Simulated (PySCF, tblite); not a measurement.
# GaH2Cl: metal-cation adducts

Wanted: metal-cation adducts for GaH2Cl (`[Cl][GaH2]`).

Computed with tblite 0.8.0 and PySCF 2.14.0 and routines of our own; the level stands in each step. Atoms count from 0.

## Step 1: The system as given

4 atoms, charge 0, multiplicity 1; geometry from: start built from the parent or by distance geometry.

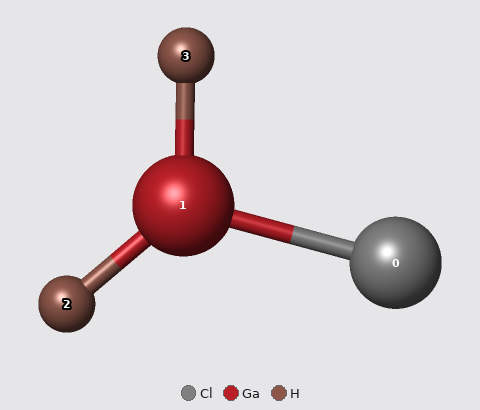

The starting geometry (chlorine grey, gallium red, hydrogen brown); sticks join atoms by distance alone.

## Step 2: Optimising the geometry with GFN2-xTB

Job settings and geometry (Å):

```
{"job": {"kind": "relax", "xc": "GFN2-xTB", "basis": "xTB"}, "charge": 0, "multiplicity": 1}
Cl     1.971500    -0.614200    -0.022300
Ga    -0.252100     0.029000     0.052900
H     -1.497900    -1.005000    -0.028400
H     -0.201000     1.599800    -0.048000
```

Command:

```bash
$ OMP_NUM_THREADS=1 python redox_run.py task.json out
```

The driver reads the jobs from task.json and runs them one after another.

What it wrote:

```text
step      E/eV     max force
  0    -184.95662    1.965
  1    -185.05981    1.615
  2    -185.13559    2.641
  3    -185.24590    0.595
  4    -185.27018    0.557
  5    -185.28713    0.450
  6    -185.29862    0.443
  7    -185.31435    0.283
  8    -185.31706    0.242
  9    -185.32491    0.272
 10    -185.32998    0.275
 11    -185.33434    0.158
 12    -185.33558    0.075
 13    -185.33592    0.062
 14    -185.33617    0.079
 15    -185.33662    0.102
 16    -185.33708    0.104
 17    -185.33744    0.076
 18    -185.33760    0.038
 19    -185.33765    0.015
 20    -185.33766    0.006
```

Step by step:

| step | energy from step 0 (eV) | largest force (eV/Å) |
| --- | --- | --- |
| 0 | 0.0000 | 1.9649 |
| 1 | -0.1032 | 1.6152 |
| 2 | -0.1790 | 2.6409 |
| 3 | -0.2893 | 0.5954 |
| 4 | -0.3136 | 0.5567 |
| 5 | -0.3305 | 0.4500 |
| 6 | -0.3420 | 0.4433 |
| 7 | -0.3577 | 0.2830 |
| 8 | -0.3604 | 0.2421 |
| 9 | -0.3683 | 0.2724 |
| 10 | -0.3734 | 0.2747 |
| 11 | -0.3777 | 0.1583 |
| 12 | -0.3790 | 0.0745 |
| 13 | -0.3793 | 0.0621 |
| 14 | -0.3796 | 0.0795 |
| 15 | -0.3800 | 0.1016 |
| 16 | -0.3805 | 0.1045 |
| 17 | -0.3808 | 0.0763 |
| 18 | -0.3810 | 0.0381 |
| 19 | -0.3810 | 0.0150 |
| 20 | -0.3810 | 0.0064 |

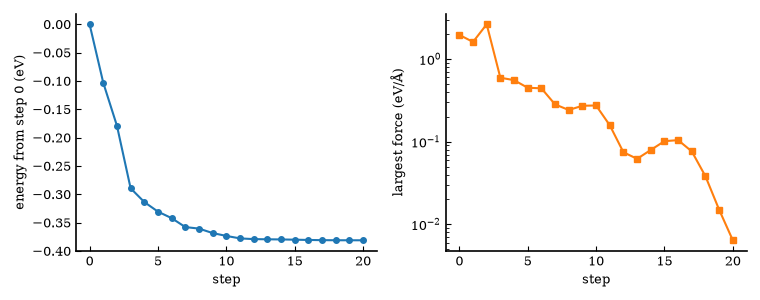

Energy and force, step by step.

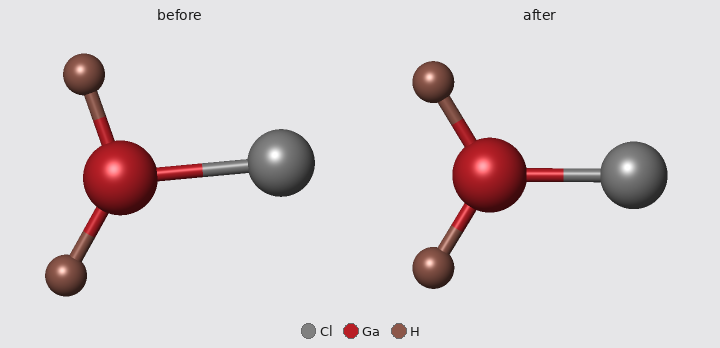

Before and after, at one scale.

Distances of close pairs at the start and the end, largest changes first:

```
   bond  before (Å)  after (Å)  change (Å)
Cl0–Ga1       2.316      2.069      -0.247
 Ga1–H2       1.621      1.564      -0.057
 Ga1–H3       1.575      1.564      -0.011
```

The final coordinates are the input of the step that follows.

## Step 3: Vibrational analysis with GFN2-xTB

Job settings and geometry (Å):

```
{"job": {"kind": "ir", "xc": "GFN2-xTB", "basis": "xTB"}, "charge": 0, "multiplicity": 1}
Cl     1.827300    -0.710392    -0.001269
Ga    -0.099504     0.043342    -0.010672
H     -1.341377    -0.907974    -0.005597
H     -0.365951     1.584569    -0.028170
```

What it wrote:

```text
mode    cm-1     km/mol
  1     372.6     77.05
  2     395.7     37.42
  3     435.4    133.10
  4     708.3    529.12
  5    1642.7    611.67
  6    1644.6    121.45
ZPE 31.099  H(298)-E 43.750  G(298)-E -35.931 kJ/mol  S 267.25 J/(mol K)
```

The strongest bands and the atoms that carry them (share of the mass-weighted mode):

```csv
cm⁻¹,km/mol,atoms
373,77.0,"H3 46 %, H2 46 %"
396,37.4,"Cl0 67 %, Ga1 33 %"
435,133.1,"H3 47 %, H2 47 %"
708,529.1,"H2 49 %, H3 49 %"
1643,611.7,"H2 73 %, H3 25 %"
1645,121.5,"H3 74 %, H2 25 %"
```

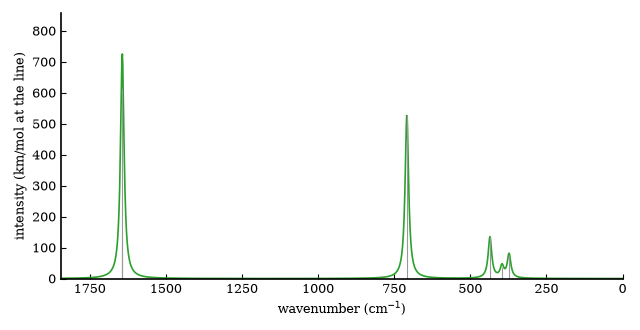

The infrared spectrum from these modes, unscaled. Lines are broadened to a width of 14 cm⁻¹ (Lorentzian).

## Step 4: Relaxing the molecule at PBE0-D3(BJ)/def2-SVP

Job settings and geometry (Å):

```
{"job": {"xc": "PBE0", "basis": "def2-SVP", "d3": "d3bj", "grid": 1, "kind": "geom"}, "charge": 0, "multiplicity": 1}
Cl     1.827300    -0.710392    -0.001269
Ga    -0.099504     0.043342    -0.010672
H     -1.341377    -0.907974    -0.005597
H     -0.365951     1.584569    -0.028170
```

What it wrote:

```text
step   0  E = -2385.49098826  max force = 0.034602
step   1  E = -2385.49468421  max force = 0.008301
step   2  E = -2385.49484363  max force = 0.002124
step   3  E = -2385.49453937  max force = 0.006530
step   4  E = -2385.49486356  max force = 0.002134
step   5  E = -2385.49490036  max force = 0.000234
step   6  E = -2385.49490015  max force = 0.000115
optimisation converged
```

Run time: 4.7 s. Hardware: 1 thread of Intel Xeon 6975P-C, shared host.

Along the way: (the energy doesn't fall at every step)

```
step  energy from step 0 (eV)  largest force component (eV/Å)
   0                   0.0000                          1.7793
   1                  -0.1006                          0.4269
   2                  -0.1049                          0.1092
   3                  -0.0966                          0.3358
   4                  -0.1055                          0.1097
   5                  -0.1065                          0.0120
   6                  -0.1064                          0.0059
```

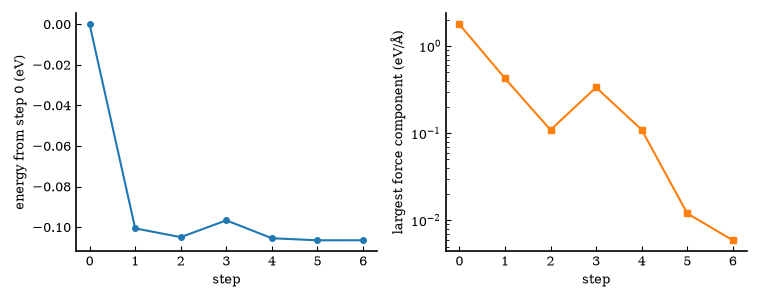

Energy and force, step by step.

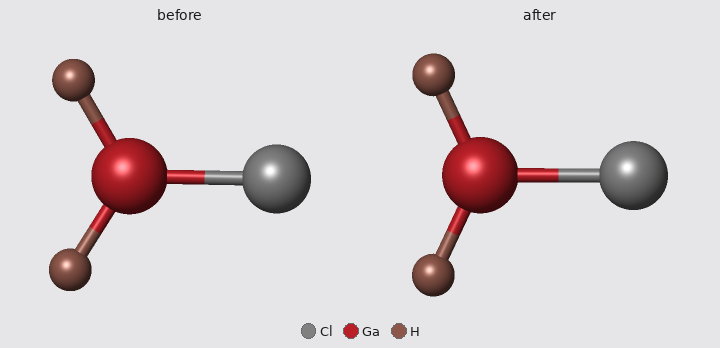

The geometry before (left) and after (right).

Distances of close pairs at the start and the end, largest changes first:

| bond | before (Å) | after (Å) | change (Å) |
| --- | --- | --- | --- |
| Cl0–Ga1 | 2.069 | 2.155 | +0.086 |
| Ga1–H2 | 1.564 | 1.558 | -0.006 |
| Ga1–H3 | 1.564 | 1.559 | -0.006 |

The next job starts from the end point, and lists it.

```
                         at the end point                value
  point group (found at 0.08 Å tolerance)                  C2v
rotational constants (GHz, main isotopes)  125.7, 4.533, 4.375
                        dipole moment (D)                 1.87
```

## Step 5: Harmonic vibrations (GaH2Cl): PBE0-D3(BJ)/def2-SVP

Job settings and geometry (Å):

```
{"job": {"xc": "PBE0", "basis": "def2-SVP", "d3": "d3bj", "grid": 2, "kind": "hessian"}, "charge": 0, "multiplicity": 1}
Cl     1.828149    -0.677323    -0.009420
Ga    -0.190898     0.075075    -0.011937
H     -1.301700    -1.017695    -0.003296
H     -0.313314     1.628791    -0.022751
```

What it wrote:

```text
coarse grid: 18680 points
cycle   1  E = -2385.4497323383  dE = -5.314e-01  |g| = 5.079e-01  |ddm| = 1.868e+00
cycle   2  E = -2385.4151966186  dE =  3.454e-02  |g| = 6.825e-01  |ddm| = 1.032e+00
cycle   3  E = -2385.4948068703  dE = -7.961e-02  |g| = 1.495e-02  |ddm| = 6.080e-01
cycle   4  E = -2385.4948705740  dE = -6.370e-05  |g| = 1.041e-02  |ddm| = 3.583e-02
cycle   5  E = -2385.4948996729  dE = -2.910e-05  |g| = 1.288e-03  |ddm| = 1.346e-02
cycle   6  E = -2385.4949001454  dE = -4.725e-07  |g| = 1.618e-04  |ddm| = 1.638e-03
final grid: 35784 points
cycle   7  E = -2385.4948800699  dE = -1.418e-08  |g| = 1.416e-04  |ddm| = 4.089e-04
cycle   8  E = -2385.4948800711  dE = -1.201e-09  |g| = 1.447e-04  |ddm| = 2.552e-04
cycle   9  E = -2385.4948800746  dE = -3.446e-09  |g| = 2.399e-05  |ddm| = 1.117e-04
cycle  10  E = -2385.4948800747  dE = -8.458e-11  |g| = 1.383e-06  |ddm| = 1.659e-05
converged SCF energy = -2385.4948800747

mode    cm-1
  1     425.4
  2     509.7
  3     616.4
  4     743.5
  5    2020.7
  6    2033.1
ZPE 37.974  H(298)-E 49.862  G(298)-E -28.872 kJ/mol  S 264.07 J/(mol K)
```

It took 12 s on 1 thread of Intel Xeon 6975P-C, shared host; peak memory 0.65 GiB.

Zero-point energy 37.97 kJ/mol (xTB gave 31.10).

## Step 6: Single point (GaH₂Cl): PBE0-D3(BJ)/def2-TZVP

Geometry: PBE0-D3(BJ)/def2-SVP.

Job settings and geometry (Å):

```
{"job": {"kind": "sp", "xc": "PBE0", "basis": "def2-TZVP", "d3": "d3bj", "grid": 2}, "charge": 0, "multiplicity": 1}
Cl     1.828149    -0.677323    -0.009420
Ga    -0.190898     0.075075    -0.011937
H     -1.301700    -1.017695    -0.003296
H     -0.313314     1.628791    -0.022751
```

What it wrote:

```text
coarse grid: 18680 points
cycle   1  E = -2385.8375172521  dE = -4.937e-01  |g| = 7.599e-01  |ddm| = 1.513e+00
cycle   2  E = -2385.7771956925  dE =  6.032e-02  |g| = 1.067e+00  |ddm| = 9.421e-01
cycle   3  E = -2385.9013266431  dE = -1.241e-01  |g| = 3.117e-02  |ddm| = 5.574e-01
cycle   4  E = -2385.9014377707  dE = -1.111e-04  |g| = 1.772e-02  |ddm| = 3.213e-02
cycle   5  E = -2385.9015193279  dE = -8.156e-05  |g| = 2.655e-03  |ddm| = 1.666e-02
cycle   6  E = -2385.9015212141  dE = -1.886e-06  |g| = 6.774e-04  |ddm| = 2.910e-03
final grid: 35784 points
cycle   7  E = -2385.9014885236  dE = -3.801e-08  |g| = 5.737e-04  |ddm| = 9.175e-04
cycle   8  E = -2385.9014885364  dE = -1.271e-08  |g| = 5.438e-04  |ddm| = 7.969e-04
cycle   9  E = -2385.9014885953  dE = -5.891e-08  |g| = 8.669e-05  |ddm| = 3.810e-04
cycle  10  E = -2385.9014885959  dE = -6.216e-10  |g| = 2.233e-06  |ddm| = 3.546e-05
converged SCF energy = -2385.9014885959
```

Wall time 0.97 s (1 thread of Intel Xeon 6975P-C, shared host).

## Step 7: Relaxing the molecule with GFN2-xTB

This step treats ClCuGaH2+, `[Cl][GaH2].[Cu+]`.

Job settings and geometry (Å):

```
{"job": {"kind": "relax", "xc": "GFN2-xTB", "basis": "xTB"}, "charge": 1, "multiplicity": 1}
Cl     1.844400    -0.683400    -0.014700
Ga    -0.201600     0.083700    -0.035000
H     -1.284300    -1.025300    -0.000100
H     -0.315800     1.643400    -0.043400
Cu     4.196600    -1.291100    -0.197700
```

What it wrote:

```text
step      E/eV     max force
  0    -279.00507    1.058
  1    -279.03468    0.964
  2    -279.13978    0.612
  3    -279.14962    0.425
  4    -279.15657    0.310
  5    -279.17231    0.244
  6    -279.17418    0.219
  7    -279.17822    0.124
  8    -279.17980    0.142
  9    -279.18088    0.125
 10    -279.18163    0.112
 11    -279.18228    0.102
 12    -279.18284    0.122
 13    -279.18355    0.111
 14    -279.18412    0.086
 15    -279.18435    0.033
 16    -279.18439    0.007
```

Step by step:

```
step  energy from step 0 (eV)  largest force (eV/Å)
   0                   0.0000                1.0583
   1                  -0.0296                0.9636
   2                  -0.1347                0.6115
   3                  -0.1446                0.4250
   4                  -0.1515                0.3098
   5                  -0.1672                0.2438
   6                  -0.1691                0.2188
   7                  -0.1732                0.1236
   8                  -0.1747                0.1416
   9                  -0.1758                0.1255
  10                  -0.1766                0.1119
  11                  -0.1772                0.1024
  12                  -0.1778                0.1218
  13                  -0.1785                0.1112
  14                  -0.1791                0.0860
  15                  -0.1793                0.0328
  16                  -0.1793                0.0067
```

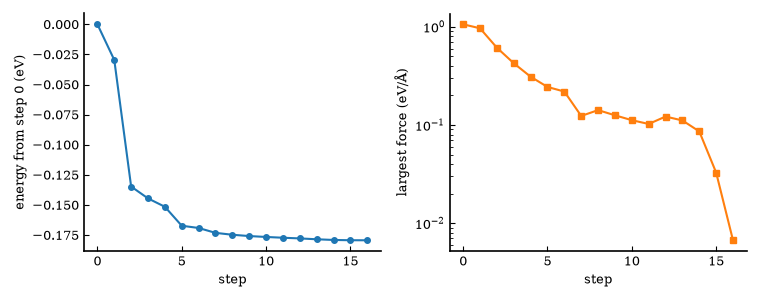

Energy and force, step by step.

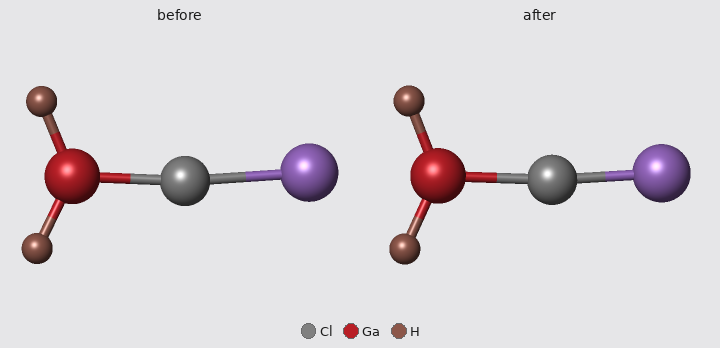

Before and after, at one scale.

Distances of close pairs at the start and the end, largest changes first:

```csv
bond,before (Å),after (Å),change (Å)
Cl0–Cu4,2.436,2.141,-0.296
Cl0–Ga1,2.185,2.215,+0.029
Ga1–H3,1.564,1.552,-0.012
Ga1–H2,1.550,1.551,+0.000
```

The end geometry stands in the next job.

## Step 8: Vibrational analysis with GFN2-xTB

Job settings and geometry (Å):

```
{"job": {"kind": "ir", "xc": "GFN2-xTB", "basis": "xTB"}, "charge": 1, "multiplicity": 1}
Cl     1.909137    -0.685811    -0.040768
Ga    -0.169262     0.078840    -0.025708
H     -1.221606    -1.059616    -0.001844
H     -0.252664     1.628260    -0.045938
Cu     3.973736    -1.234346    -0.176568
```

What it wrote:

```text
mode    cm-1     km/mol
  1      13.6      5.35
  2      35.8      5.08
  3     166.5      2.45
  4     309.1     46.71
  5     338.4     72.83
  6     376.7     86.74
  7     584.9    257.60
  8    1669.8     11.06
  9    1706.0    431.95
ZPE 31.107  H(298)-E 50.692  G(298)-E -52.312 kJ/mol  S 345.48 J/(mol K)
```

The strongest bands and the atoms that carry them (share of the mass-weighted mode):

```csv
cm⁻¹,km/mol,atoms
14,5.3,"Cl0 75 %, Cu4 12 %"
36,5.1,"Cl0 74 %, Cu4 11 %"
309,46.7,"H2 48 %, H3 47 %"
338,72.8,"Cl0 78 %, Ga1 12 %"
377,86.7,"H3 48 %, H2 48 %"
585,257.6,"H3 49 %, H2 49 %"
1670,11.1,"H3 58 %, H2 42 %"
1706,431.9,"H2 57 %, H3 41 %"
```

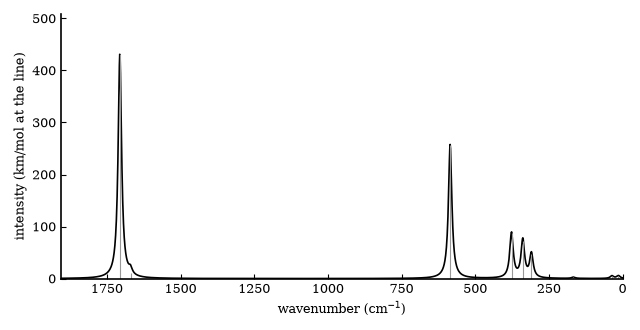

The infrared spectrum from these modes, unscaled. Lines are broadened to a width of 14 cm⁻¹ (Lorentzian).

## Step 9: Geometry optimisation at PBE0-D3(BJ)/def2-SVP

This step treats ClCuGaH2+, `[Cl][GaH2].[Cu+]`.

Job settings and geometry (Å):

```
{"job": {"xc": "PBE0", "basis": "def2-SVP", "d3": "d3bj", "grid": 1, "kind": "geom"}, "charge": 1, "multiplicity": 1}
Cl     1.909137    -0.685811    -0.040768
Ga    -0.169262     0.078840    -0.025708
H     -1.221606    -1.059616    -0.001844
H     -0.252664     1.628260    -0.045938
Cu     3.973736    -1.234346    -0.176568
```

What it wrote:

```text
step   0  E = -4025.27655392  max force = 0.025161
step   1  E = -4025.28069978  max force = 0.003011
step   2  E = -4025.28046450  max force = 0.006400
step   3  E = -4025.28091313  max force = 0.002758
step   4  E = -4025.28113562  max force = 0.002211
step   5  E = -4025.28137400  max force = 0.002803
step   6  E = -4025.28207028  max force = 0.004020
step   7  E = -4025.28179688  max force = 0.007617
step   8  E = -4025.28259195  max force = 0.003526
step   9  E = -4025.28330684  max force = 0.003427
step  10  E = -4025.28414372  max force = 0.003085
step  11  E = -4025.28527361  max force = 0.003153
step  12  E = -4025.28658692  max force = 0.001778
step  13  E = -4025.28700801  max force = 0.002135
step  14  E = -4025.28710738  max force = 0.000902
step  15  E = -4025.28712821  max force = 0.000499
step  16  E = -4025.28713612  max force = 0.000575
step  17  E = -4025.28715238  max force = 0.000742
step  18  E = -4025.28717196  max force = 0.000698
step  19  E = -4025.28720539  max force = 0.000691
step  20  E = -4025.28722089  max force = 0.000264
step  21  E = -4025.28722778  max force = 0.000286
optimisation converged
```

Wall time 49 s (1 thread of Intel Xeon 6975P-C, shared host).

The steps of the relaxation: (the energy doesn't fall at every step)

```
step  energy from step 0 (eV)  largest force component (eV/Å)
   0                   0.0000                          1.2938
   1                  -0.1128                          0.1548
   2                  -0.1064                          0.3291
   3                  -0.1186                          0.1418
   4                  -0.1247                          0.1137
   5                  -0.1312                          0.1441
   6                  -0.1501                          0.2067
   7                  -0.1427                          0.3917
   8                  -0.1643                          0.1813
   9                  -0.1838                          0.1762
  10                  -0.2065                          0.1586
  11                  -0.2373                          0.1621
  12                  -0.2730                          0.0914
  13                  -0.2845                          0.1098
  14                  -0.2872                          0.0464
  15                  -0.2877                          0.0257
  16                  -0.2880                          0.0296
  17                  -0.2884                          0.0382
  18                  -0.2889                          0.0359
  19                  -0.2898                          0.0355
  20                  -0.2903                          0.0136
  21                  -0.2905                          0.0147
```

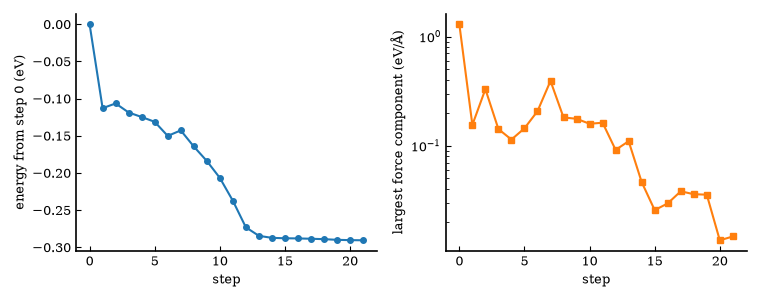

Energy and force, step by step.

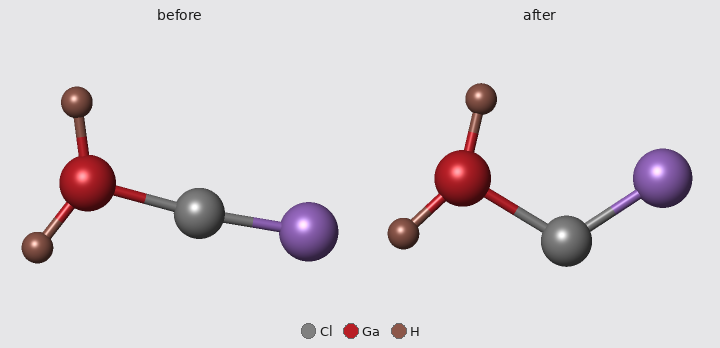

The geometry before (left) and after (right).

Distances of close pairs at the start and the end, largest changes first:

```
   bond  before (Å)  after (Å)  change (Å)
Cl0–Ga1       2.215      2.308      +0.094
Cl0–Cu4       2.141      2.204      +0.063
 Ga1–H2       1.551      1.539      -0.012
 Ga1–H3       1.552      1.544      -0.008
```

The final coordinates are the input of the step that follows.

```csv
at the end point,value
point group (found at 0.08 Å tolerance),C1
"rotational constants (GHz, main isotopes)","11.698, 1.025, 0.942"
```

## Step 10: Harmonic vibrations (ClCuGaH₂+): PBE0-D3(BJ)/def2-SVP

Job settings and geometry (Å):

```
{"job": {"xc": "PBE0", "basis": "def2-SVP", "d3": "d3bj", "grid": 2, "kind": "hessian"}, "charge": 1, "multiplicity": 1}
Cl     1.724218    -1.371695     0.091024
Ga    -0.139982    -0.018690    -0.057664
H     -1.353942    -0.962685     0.001383
H      0.339599     1.443535    -0.179091
Cu     3.668941    -0.362601    -0.146062
```

What it wrote:

```text
coarse grid: 26120 points
cycle   1  E = -4025.0768435339  dE = -4.379e-01  |g| = 1.193e+00  |ddm| = 2.216e+00
cycle   2  E = -4024.8311775421  dE =  2.457e-01  |g| = 1.685e+00  |ddm| = 1.785e+00
cycle   3  E = -4025.2861361224  dE = -4.550e-01  |g| = 6.463e-02  |ddm| = 1.036e+00
cycle   4  E = -4025.2865692313  dE = -4.331e-04  |g| = 7.021e-02  |ddm| = 1.172e-01
cycle   5  E = -4025.2871888873  dE = -6.197e-04  |g| = 8.232e-03  |ddm| = 3.940e-02
cycle   6  E = -4025.2872188231  dE = -2.994e-05  |g| = 5.519e-03  |ddm| = 2.195e-02
cycle   7  E = -4025.2872264536  dE = -7.630e-06  |g| = 1.983e-03  |ddm| = 8.365e-03
final grid: 48824 points
cycle   8  E = -4025.2871890462  dE =  1.220e-07  |g| = 2.927e-03  |ddm| = 4.633e-03
cycle   9  E = -4025.2871863181  dE =  2.728e-06  |g| = 5.451e-03  |ddm| = 5.367e-03
cycle  10  E = -4025.2871905066  dE = -4.189e-06  |g| = 3.095e-04  |ddm| = 2.929e-03
cycle  11  E = -4025.2871905358  dE = -2.910e-08  |g| = 1.263e-04  |ddm| = 4.854e-04
cycle  12  E = -4025.2871905416  dE = -5.890e-09  |g| = 4.579e-05  |ddm| = 3.136e-04
cycle  13  E = -4025.2871905422  dE = -5.703e-10  |g| = 6.030e-06  |ddm| = 1.106e-04
cycle  14  E = -4025.2871905422  dE = -3.183e-11  |g| = 7.766e-07  |ddm| = 9.508e-06
converged SCF energy = -4025.2871905422

mode    cm-1
  1      55.0
  2     102.8
  3     271.2
  4     326.4
  5     478.6
  6     625.3
  7     710.1
  8    2074.0
  9    2128.6
ZPE 40.505  H(298)-E 58.023  G(298)-E -41.802 kJ/mol  S 334.82 J/(mol K)
```

Run time: 47 s. Hardware: 1 thread of Intel Xeon 6975P-C, shared host; peak memory 1.1 GiB.

Zero-point energy 40.51 kJ/mol (xTB gave 31.11).

(Part 1 of 3 ends here.)
